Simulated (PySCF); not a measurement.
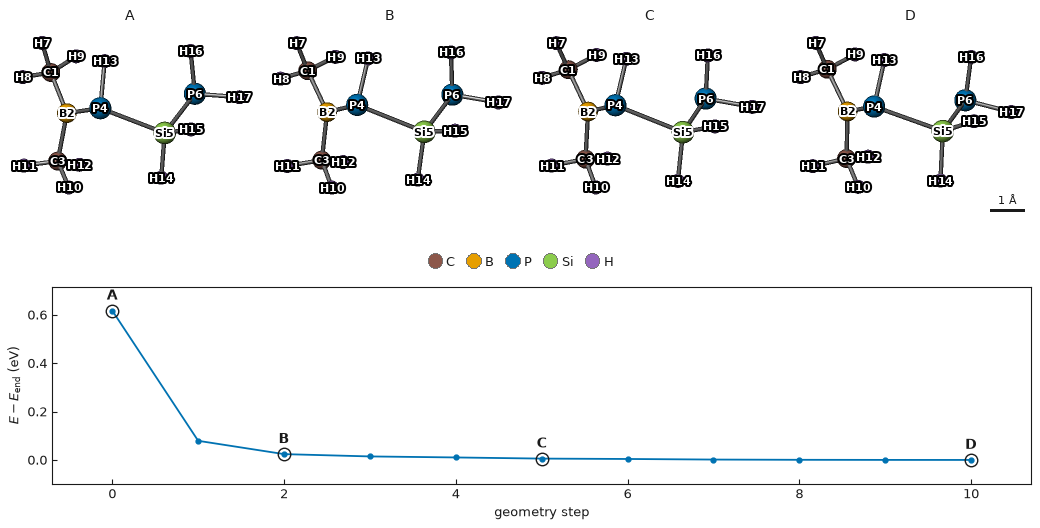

Frames of a relaxation of C$_{2}$H$_{11}$BP$_{2}$Si, marked on the history of the run. Style: ball-and-stick. Shown at a tilt.

The start comes from GFN2-xTB. Its atoms were then displaced at random by about 0.03 Å.

The calculation used PBE0-D3(BJ)/def2-SVP geometry optimisation, gas phase in PySCF 2.14.0, density-fitted response routines. 

> What happens along the run?

The atom that moves furthest after the best rigid fit is H17 (0.63 Å). Largest moves by element: H 0.63 Å, P 0.36 Å, C 0.28 Å, Si 0.17 Å, B 0.06 Å. Near-neighbour distances that change, for instance: P4–Si5 2.150 → 2.246 Å, Si5–H14 1.403 → 1.494 Å, C1–B2 1.481 → 1.569 Å, C3–H11 1.049 → 1.103 Å. Among the angles between lasting bonds that change: B2–C1–H9 114.7° → 105.5°, B2–P4–H13 93.1° → 101.7°, H7–C1–H9 98.5° → 106.2°. The energy falls by 0.617 eV in 10 geometry steps. From step 0 to 2: H17 moves most (0.20 Å), energy −0.593 eV. From step 2 to 5: H17 moves most (0.31 Å), energy −0.018 eV. From step 5 to 10: H17 moves most (0.17 Å), energy −0.006 eV.

The PBE0-D3(BJ)/def2-SVP geometry optimisation behind this (17 atoms in its input) took 1.8 min on one thread of Arm Neoverse V2, with a peak memory of 0.59 GiB. The host was shared, so the time is rough.
